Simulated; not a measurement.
# STM images of three layers of Ti₂CF₂ MXene

Constant-current images of three layers of Ti₂CF₂ MXene, simulated with PBE-D4, 24 × 24 k-points in the plane, at a sample bias of −2 V and +2 V. Heights count from the topmost atom.

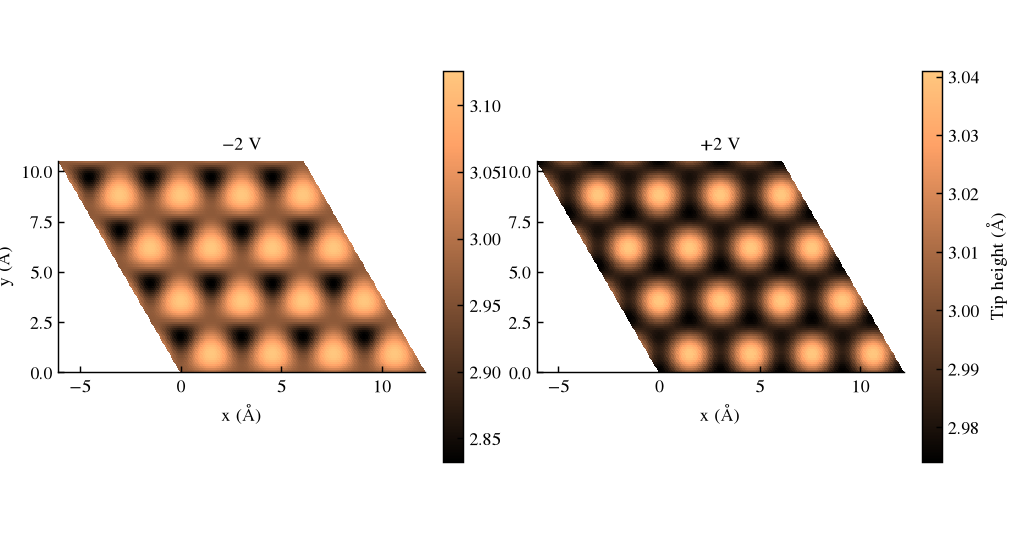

At −2 V, where electrons tunnel out of filled states of the sample, the tip stands highest over an F atom of the outermost layer, and its height varies by 0.29 Å. At +2 V, where electrons tunnel into empty states of the sample, the tip stands highest over an F atom of the outermost layer, and its height varies by 0.07 Å. Both polarities show the maximum at the same kind of site. The images rest on the density of states at the tip's centre (Tersoff–Hamann), without a real tip's shape or forces. The sheet is a model: the run doesn't tell whether it can be made.

Run time: 2.4 min on 4 threads of Intel Xeon Platinum 8259CL at 2.50GHz (Skylake/Cascade Lake), shared host (SCF and DOS, PBE-D4, Ti2CF2, 15 atoms, k-mesh 24×24×1, cutoff 600 eV).
